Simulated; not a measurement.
# Work function of Li/Ti(0001)

A slab of Li/Ti(0001) between vacuum on both sides (PBE, 6 × 6 k-points in the plane). The curve is the electrostatic potential energy of an electron, averaged over planes parallel to the surface; zero is the Fermi level.

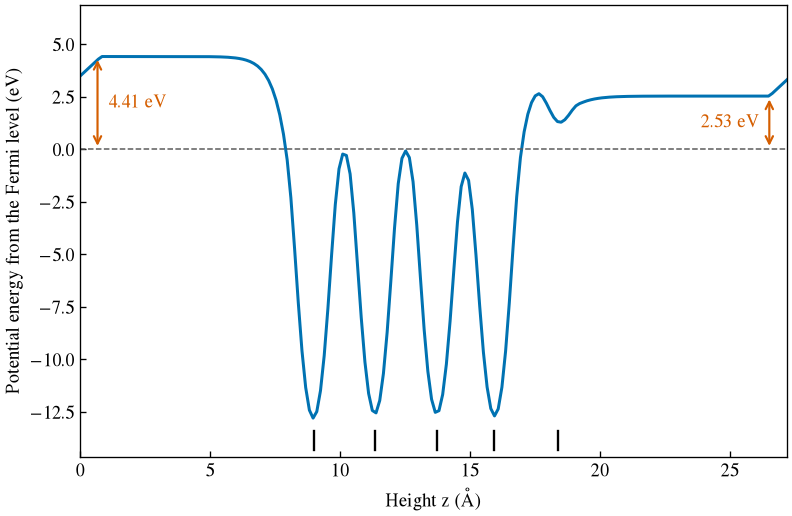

Away from the slab the potential is flat, and its height above the Fermi level is the work function: 2.53 eV on the upper face and 4.41 eV on the lower one. The difference of 1.88 eV is the step that the slab's dipole makes between its two sides. The kink at the cell's edge is the counter-step of the dipole correction. The ticks at the foot mark the five atomic layers, the adsorbate among them, 9.4 Å from the first to the last. There is one Li atom to 30.1 Å² of surface. Li sits on the upper face alone, in fcc hollows; whether it would rather sit elsewhere isn't told here. The lower face is bare. Near the atoms the curve depends on how their cores are smoothed; only its flat parts count here. With so few layers the work function can still change by about a tenth of an eV as the slab grows.

Unless a measurement is named, the values are calculated.

Run time: 69 s on 4 threads of Arm Neoverse V1, shared host (relaxation of atoms and DOS, PBE, LiTi16, 17 atoms, k-mesh 6×6×1, cutoff 420 eV).
